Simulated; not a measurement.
## Run report: C2H7AlBF, molecular dynamics (part 2 of 3)

Continued. System: C2H7AlBF. Method: UKS B3LYP-D4/STO-3G. It belongs to a series of runs on one base structure; here: dynamics from the last frame of an earlier run.

Geometry of the input (Å):
```
C  -1.2249  0.7204  -0.3675
C  0.0580  -0.2496  -0.3744
Al 0.1331  -1.2049  1.2778
B  1.4496  0.4185  -0.6289
F  1.5843  1.6894  -0.4415
H  -1.0218  1.5928  0.2345
H  -2.1186  0.2995  0.0759
H  -1.5214  1.0425  -1.3794
H  -0.0188  -0.9331  -1.2032
H  0.7815  -2.6018  1.3423
H  -0.0715  -0.3785  2.4753
H  2.3810  -0.2640  -0.9052
```

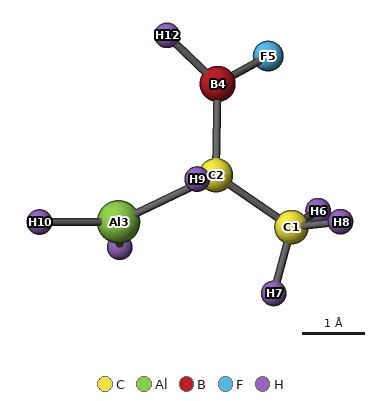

The geometry at step 11 of the log (ball-and-stick view, seen on its broad side; atoms are numbered from 1 in the order of the input).

**Trajectory as extended XYZ, continued**
```
12
Properties=species:S:1:pos:R:3:forces:R:3 step=3 time_fs=3.0 energy=-12027.30511 temperature=299.5
C    -1.2129    0.7154   -0.3740    0.5634   0.5372   0.5292
C     0.0567   -0.2343   -0.3864   -0.8558   0.3366   0.2896
Al    0.1319   -1.1980    1.2781    1.4937  -0.9387   0.2697
B     1.4312    0.4186   -0.6494    0.0130  -0.8125   0.8165
F     1.5849    1.6829   -0.4340    0.5228   1.7971  -0.0159
H    -1.0086    1.6397    0.2313   -0.0482  -0.5764  -0.6295
H    -2.1045    0.2657    0.0813   -0.0721  -0.3879   0.1995
H    -1.5423    1.0100   -1.3787    0.2755   0.2285  -0.2413
H    -0.0041   -0.9498   -1.1837   -0.6706  -1.1292  -0.7633
H     0.7536   -2.6410    1.3194   -0.8346   1.1726  -0.0560
H    -0.0452   -0.3920    2.5408   -0.2866  -0.2205  -0.1234
H     2.3927   -0.2379   -0.8730   -0.1006  -0.0067  -0.2752
12
Properties=species:S:1:pos:R:3:forces:R:3 step=4 time_fs=4.0 energy=-12027.30133 temperature=296.6
C    -1.2077    0.7143   -0.3757    0.1213   0.7264   0.7778
C     0.0548   -0.2284   -0.3900   -0.7554  -0.1790   0.1012
Al    0.1325   -1.1964    1.2783    1.4533  -0.7975   0.4682
B     1.4248    0.4169   -0.6549    0.2823  -0.4916   0.9239
F     1.5856    1.6826   -0.4315    0.4491   1.6555  -0.0603
H    -1.0040    1.6537    0.2274   -0.1403  -0.9270  -0.7955
H    -2.1013    0.2512    0.0846    0.1990  -0.1514   0.0984
H    -1.5475    1.0005   -1.3798    0.2868   0.2482  -0.2482
H    -0.0033   -0.9630   -1.1824   -0.6889  -0.8378  -0.4865
H     0.7391   -2.6470    1.3114   -0.8209   1.1991  -0.0595
H    -0.0384   -0.3973    2.5631   -0.2520  -0.3478  -0.3970
H     2.3961   -0.2289   -0.8638   -0.1344  -0.0972  -0.3224
12
Properties=species:S:1:pos:R:3:forces:R:3 step=5 time_fs=5.0 energy=-12027.29469 temperature=291.5
C    -1.2023    0.7138   -0.3768   -0.3578   0.7976   0.8770
C     0.0523   -0.2225   -0.3934   -0.6294  -0.7750  -0.1454
Al    0.1337   -1.1951    1.2786    1.3785  -0.6077   0.6333
B     1.4187    0.4148   -0.6596    0.5439  -0.1233   1.0173
F     1.5866    1.6831   -0.4290    0.3646   1.4488  -0.1119
H    -0.9998    1.6647    0.2209   -0.1986  -1.1426  -0.8626
H    -2.0974    0.2361    0.0882    0.4459   0.0912  -0.0030
H    -1.5518    0.9917   -1.3816    0.3046   0.2514  -0.2044
H    -0.0047   -0.9789   -1.1827   -0.6918  -0.4551  -0.1395
H     0.7220   -2.6492    1.3033   -0.7734   1.1509  -0.0605
H    -0.0324   -0.4038    2.5841   -0.2212  -0.4499  -0.6389
H     2.3990   -0.2202   -0.8556   -0.1654  -0.1862  -0.3614
12
Properties=species:S:1:pos:R:3:forces:R:3 step=6 time_fs=6.0 energy=-12027.28703 temperature=285.8
C    -1.1973    0.7139   -0.3771   -0.8187   0.7508   0.8160
C     0.0492   -0.2173   -0.3970   -0.4776  -1.3642  -0.3764
Al    0.1353   -1.1940    1.2792    1.2735  -0.3774   0.7520
B     1.4130    0.4126   -0.6633    0.7803   0.2503   1.0922
F     1.5878    1.6844   -0.4266    0.2739   1.2060  -0.1648
H    -0.9963    1.6721    0.2116   -0.2231  -1.2146  -0.8311
H    -2.0921    0.2214    0.0919    0.6311   0.3179  -0.0858
H    -1.5551    0.9838   -1.3841    0.3256   0.2414  -0.1183
H    -0.0084   -0.9962   -1.1835   -0.6832  -0.0490   0.2041
H     0.7024   -2.6478    1.2949   -0.6955   1.0288  -0.0594
H    -0.0271   -0.4116    2.6031   -0.1944  -0.5209  -0.8367
H     2.4014   -0.2121   -0.8486   -0.1918  -0.2690  -0.3918
12
Properties=species:S:1:pos:R:3:forces:R:3 step=7 time_fs=7.0 energy=-12027.28239 temperature=282.4
C    -1.1929    0.7146   -0.3769   -1.2122   0.5870   0.6054
C     0.0459   -0.2132   -0.4009   -0.3042  -1.8691  -0.5395
Al    0.1374   -1.1930    1.2801    1.1428  -0.1130   0.8166
B     1.4080    0.4106   -0.6661    0.9742   0.5904   1.1449
F     1.5891    1.6863   -0.4242    0.1818   0.9536  -0.2131
H    -0.9935    1.6756    0.1997   -0.2155  -1.1422  -0.7070
H    -2.0847    0.2077    0.0953    0.7303   0.5117  -0.1372
H    -1.5574    0.9766   -1.3870    0.3433   0.2232  -0.0074
H    -0.0142   -1.0137   -1.1836   -0.6656   0.3227   0.4894
H     0.6806   -2.6430    1.2864   -0.5914   0.8350  -0.0569
H    -0.0225   -0.4212    2.6193   -0.1718  -0.5577  -0.9818
H     2.4033   -0.2049   -0.8428   -0.2118  -0.3415  -0.4134
12
Properties=species:S:1:pos:R:3:forces:R:3 step=8 time_fs=8.0 energy=-12027.28470 temperature=284.3
C    -1.1895    0.7157   -0.3761   -1.4978   0.3105   0.2719
C     0.0422   -0.2106   -0.4052   -0.1170  -2.2326  -0.6075
Al    0.1400   -1.1921    1.2812    0.9923   0.1775   0.8237
B     1.4039    0.4091   -0.6679    1.1113   0.8658   1.1724
F     1.5905    1.6886   -0.4220    0.0927   0.7136  -0.2519
H    -0.9913    1.6754    0.1856   -0.1781  -0.9319  -0.5011
H    -2.0750    0.1956    0.0982    0.7304   0.6596  -0.1499
H    -1.5586    0.9702   -1.3899    0.3496   0.2021   0.1063
H    -0.0221   -1.0302   -1.1821   -0.6398   0.6197   0.6851
H     0.6569   -2.6356    1.2776   -0.4667   0.5748  -0.0538
H    -0.0184   -0.4325    2.6325   -0.1531  -0.5590  -1.0690
H     2.4044   -0.1988   -0.8384   -0.2238  -0.4000  -0.4263
12
Properties=species:S:1:pos:R:3:forces:R:3 step=9 time_fs=9.0 energy=-12027.29532 temperature=292.4
C    -1.1873    0.7171   -0.3751   -1.6455  -0.0619  -0.1457
C     0.0385   -0.2098   -0.4100    0.0743  -2.4187  -0.5719
Al    0.1428   -1.1911    1.2826    0.8294   0.4818   0.7727
B     1.4008    0.4084   -0.6686    1.1820   1.0543   1.1725
F     1.5919    1.6913   -0.4199    0.0104   0.5021  -0.2774
H    -0.9898    1.6723    0.1698   -0.1147  -0.6014  -0.2307
H    -2.0630    0.1856    0.1006    0.6275   0.7517  -0.1210
H    -1.5587    0.9643   -1.3925    0.3368   0.1822   0.2002
H    -0.0321   -1.0447   -1.1785   -0.6060   0.8178   0.7777
H     0.6317   -2.6263    1.2687   -0.3291   0.2587  -0.0513
H    -0.0147   -0.4456    2.6422   -0.1381  -0.5250  -1.0948
H     2.4048   -0.1939   -0.8353   -0.2272  -0.4415  -0.4303
12
Properties=species:S:1:pos:R:3:forces:R:3 step=10 time_fs=10.0 energy=-12027.31217 temperature=305.2
C    -1.1864    0.7185   -0.3742   -1.6362  -0.4908  -0.5979
C     0.0348   -0.2109   -0.4152    0.2607  -2.4091  -0.4344
Al    0.1460   -1.1899    1.2844    0.6639   0.7809   0.6647
B     1.3988    0.4087   -0.6683    1.1831   1.1431   1.1432
F     1.5934    1.6943   -0.4179   -0.0620   0.3292  -0.2879
H    -0.9886    1.6672    0.1533   -0.0318  -0.1877   0.0765
H    -2.0490    0.1780    0.1027    0.4247   0.7808  -0.0506
H    -1.5577    0.9591   -1.3944    0.2986   0.1658   0.2546
H    -0.0440   -1.0566   -1.1723   -0.5643   0.9033   0.7647
H     0.6054   -2.6162    1.2597   -0.1880  -0.0948  -0.0503
H    -0.0116   -0.4603    2.6484   -0.1268  -0.4566  -1.0571
H     2.4045   -0.1905   -0.8336   -0.2220  -0.4641  -0.4254
12
Properties=species:S:1:pos:R:3:forces:R:3 step=11 time_fs=11.0 energy=-12027.33104 temperature=319.6
C    -1.1868    0.7195   -0.3738   -1.4631  -0.9088  -1.0246
C     0.0314   -0.2140   -0.4208    0.4351  -2.2008  -0.2024
Al    0.1494   -1.1885    1.2863    0.5070   1.0474   0.5015
B     1.3977    0.4099   -0.6670    1.1179   1.1277   1.0831
F     1.5948    1.6975   -0.4161   -0.1227   0.2001  -0.2829
H    -0.9875    1.6615    0.1370    0.0596   0.2470   0.3812
H    -2.0336    0.1730    0.1046    0.1329   0.7435   0.0577
H    -1.5557    0.9544   -1.3955    0.2322   0.1537   0.2551
H    -0.0578   -1.0656   -1.1637   -0.5152   0.8698   0.6496
H     0.5786   -2.6064    1.2505   -0.0547  -0.4580  -0.0515
H    -0.0088   -0.4766    2.6512   -0.1194  -0.3556  -0.9552
H     2.4035   -0.1885   -0.8332   -0.2095  -0.4663  -0.4116
12
Properties=species:S:1:pos:R:3:forces:R:3 step=12 time_fs=12.0 energy=-12027.34778 temperature=332.4
C    -1.1884    0.7197   -0.3743   -1.1345  -1.2281  -1.3597
C     0.0282   -0.2188   -0.4266    0.5930  -1.8054   0.1121
Al    0.1530   -1.1867    1.2884    0.3701   1.2470   0.2860
B     1.3977    0.4122   -0.6647    0.9957   1.0115   0.9913
F     1.5962    1.7007   -0.4144   -0.1705   0.1157  -0.2631
H    -0.9862    1.6566    0.1220    0.1430   0.6194   0.6358
H    -2.0178    0.1703    0.1067   -0.2263   0.6438   0.1959
H    -1.5530    0.9502   -1.3958    0.1381   0.1453   0.1941
H    -0.0732   -1.0718   -1.1531   -0.4601   0.7178   0.4411
H     0.5516   -2.5981    1.2411    0.0590  -0.7947  -0.0542
H    -0.0064   -0.4940    2.6510   -0.1160  -0.2246  -0.7906
H     2.4018   -0.1880   -0.8342   -0.1916  -0.4477  -0.3888
12
Properties=species:S:1:pos:R:3:forces:R:3 step=13 time_fs=13.0 energy=-12027.35975 temperature=341.6
C    -1.1909    0.7190   -0.3758   -0.6790  -1.3673  -1.5409
C     0.0256   -0.2251   -0.4323    0.7321  -1.2524   0.4889
Al    0.1567   -1.1844    1.2907    0.2631   1.3430   0.0229
B     1.3986    0.4154   -0.6615    0.8308   0.8054   0.8683
F     1.5975    1.7040   -0.4129   -0.2052   0.0732  -0.2306
H    -0.9845    1.6537    0.1090    0.1995   0.8443   0.7957
H    -2.0027    0.1696    0.1094   -0.6176   0.4971   0.3483
H    -1.5498    0.9465   -1.3955    0.0206   0.1393   0.0724
H    -0.0900   -1.0757   -1.1410   -0.4005   0.4592   0.1567
H     0.5247   -2.5923    1.2315    0.1433  -1.0645  -0.0569
H    -0.0044   -0.5121    2.6482   -0.1167  -0.0684  -0.5678
H     2.3995   -0.1890   -0.8364   -0.1704  -0.4089  -0.3570
12
Properties=species:S:1:pos:R:3:forces:R:3 step=14 time_fs=14.0 energy=-12027.36578 temperature=346.3
C    -1.1940    0.7172   -0.3786   -0.1513  -1.2880  -1.5260
C     0.0236   -0.2324   -0.4375    0.8495  -0.5942   0.8937
Al    0.1605   -1.1817    1.2929    0.1908   1.3049  -0.2794
B     1.4002    0.4193   -0.6575    0.6402   0.5273   0.7164
F     1.5986    1.7073   -0.4115   -0.2274   0.0663  -0.1882
H    -0.9821    1.6535    0.0985    0.2144   0.8670   0.8349
H    -1.9896    0.1706    0.1132   -0.9901   0.3332   0.4897
H    -1.5466    0.9432   -1.3949   -0.1117   0.1344  -0.0985
H    -0.1082   -1.0781   -1.1284   -0.3377   0.1245  -0.1726
H     0.4983   -2.5899    1.2218    0.1927  -1.2299  -0.0567
H    -0.0028   -0.5304    2.6437   -0.1211   0.1061  -0.2963
H     2.3966   -0.1913   -0.8398   -0.1482  -0.3515  -0.3168
12
Properties=species:S:1:pos:R:3:forces:R:3 step=15 time_fs=15.0 energy=-12027.36597 temperature=346.5
C    -1.1972    0.7143   -0.3826    0.3681  -1.0186  -1.3055
C     0.0222   -0.2402   -0.4421    0.9385   0.0916   1.2751
Al    0.1644   -1.1785    1.2950    0.1518   1.1180  -0.6061
B     1.4024    0.4236   -0.6529    0.4416   0.2016   0.5407
F     1.5997    1.7107   -0.4101   -0.2383   0.0853  -0.1396
H    -0.9790    1.6561    0.0907    0.1834   0.6874   0.7558
H    -1.9797    0.1726    0.1186   -1.2831   0.1930   0.5860
H    -1.5438    0.9403   -1.3947   -0.2460   0.1284  -0.2955
H    -0.1274   -1.0801   -1.1164   -0.2691  -0.2311  -0.4990
H     0.4726   -2.5914    1.2119    0.2081  -1.2659  -0.0501
H    -0.0015   -0.5484    2.6382   -0.1283   0.2889   0.0073
H     2.3933   -0.1947   -0.8441   -0.1266  -0.2785  -0.2691
12
Properties=species:S:1:pos:R:3:forces:R:3 step=16 time_fs=16.0 energy=-12027.36208 temperature=343.7
C    -1.2001    0.7106   -0.3876    0.7885  -0.6424  -0.9068
C     0.0216   -0.2478   -0.4456    0.9862   0.7079   1.5688
Al    0.1684   -1.1749    1.2970    0.1379   0.7907  -0.9337
B     1.4050    0.4282   -0.6478    0.2512  -0.1422   0.3488
F     1.6006    1.7141   -0.4089   -0.2398   0.1175  -0.0889
H    -0.9754    1.6609    0.0853    0.1152   0.3596   0.5871
H    -1.9739    0.1752    0.1259   -1.4399   0.1167   0.6014
H    -1.5417    0.9378   -1.3954   -0.3665   0.1181  -0.4840
H    -0.1475   -1.0829   -1.1060   -0.1862  -0.5319  -0.7619
H     0.4475   -2.5970    1.2018    0.1960  -1.1668  -0.0344
H    -0.0007   -0.5654    2.6327   -0.1364   0.4670   0.3190
H     2.3896   -0.1989   -0.8494   -0.1061  -0.1942  -0.2153
12
Properties=species:S:1:pos:R:3:forces:R:3 step=17 time_fs=17.0 energy=-12027.35712 temperature=339.9
C    -1.2023    0.7064   -0.3934    1.0353  -0.2558  -0.3904
C     0.0218   -0.2550   -0.4479    0.9743   1.1601   1.7139
Al    0.1724   -1.1710    1.2986    0.1356   0.3544  -1.2306
B     1.4078    0.4326   -0.6424    0.0814  -0.4717   0.1500
F     1.6014    1.7176   -0.4077   -0.2342   0.1481  -0.0403
H    -0.9713    1.6668    0.0818    0.0275  -0.0337   0.3707
H    -1.9726    0.1782    0.1351   -1.4277   0.1271   0.5117
H    -1.5408    0.9358   -1.3976   -0.4565   0.0984  -0.6231
H    -0.1681   -1.0874   -1.0980   -0.0750  -0.7006  -0.9037
H     0.4230   -2.6064    1.1916    0.1675  -0.9477  -0.0082
H    -0.0003   -0.5810    2.6282   -0.1423   0.6253   0.6076
H     2.3855   -0.2039   -0.8553   -0.0859  -0.1038  -0.1576
12
Properties=species:S:1:pos:R:3:forces:R:3 step=18 time_fs=18.0 energy=-12027.35281 temperature=336.5
C    -1.2037    0.7020   -0.3995    1.0747   0.0724   0.1607
C     0.0227   -0.2612   -0.4488    0.8859   1.3878   1.6761
Al    0.1764   -1.1669    1.2997    0.1300  -0.1429  -1.4600
B     1.4107    0.4366   -0.6369   -0.0602  -0.7559  -0.0452
F     1.6021    1.7212   -0.4065   -0.2244   0.1614   0.0023
H    -0.9672    1.6726    0.0795   -0.0608  -0.4120   0.1474
H    -1.9760    0.1817    0.1459   -1.2509   0.2185   0.3170
H    -1.5414    0.9340   -1.4019   -0.5010   0.0639  -0.6744
H    -0.1890   -1.0941   -1.0929    0.0788  -0.6883  -0.8913
H     0.3991   -2.6187    1.1814    0.1344  -0.6403   0.0276
H    -0.0003   -0.5945    2.6257   -0.1420   0.7491   0.8384
H     2.3812   -0.2091   -0.8617   -0.0644  -0.0136  -0.0986
12
Properties=species:S:1:pos:R:3:forces:R:3 step=19 time_fs=19.0 energy=-12027.34705 temperature=331.8
C    -1.2043    0.6976   -0.4054    0.9206   0.3154   0.6590
C     0.0244   -0.2662   -0.4484    0.7154   1.3888   1.4642
Al    0.1805   -1.1630    1.3003    0.1077  -0.6479  -1.5875
B     1.4136    0.4399   -0.6314   -0.1715  -0.9684  -0.2271
F     1.6027    1.7248   -0.4053   -0.2134   0.1431   0.0358
H    -0.9633    1.6771    0.0777   -0.1341  -0.7164  -0.0513
H    -1.9833    0.1858    0.1577   -0.9490   0.3598   0.0442
H    -1.5435    0.9324   -1.4083   -0.4913   0.0104  -0.6139
H    -0.2097   -1.1030   -1.0906    0.2796  -0.4974  -0.7319
H     0.3755   -2.6332    1.1713    0.1068  -0.2843   0.0704
H    -0.0008   -0.6057    2.6258   -0.1313   0.8265   0.9793
H     2.3766   -0.2144   -0.8685   -0.0396   0.0705  -0.0412
```

Cost: the B3LYP-D4/STO-3G dynamics run behind this (12 atoms in its input) took 2 min on one thread of Arm Neoverse V1, with a peak memory of 0.13 GiB. The command was `dft run input.yaml --threads 1 --pin off --max-ram 2048MiB --backend cpu --events-out ev --progress --plain --runs-dir out`. The host was shared, so the time is rough. The program was a development build.
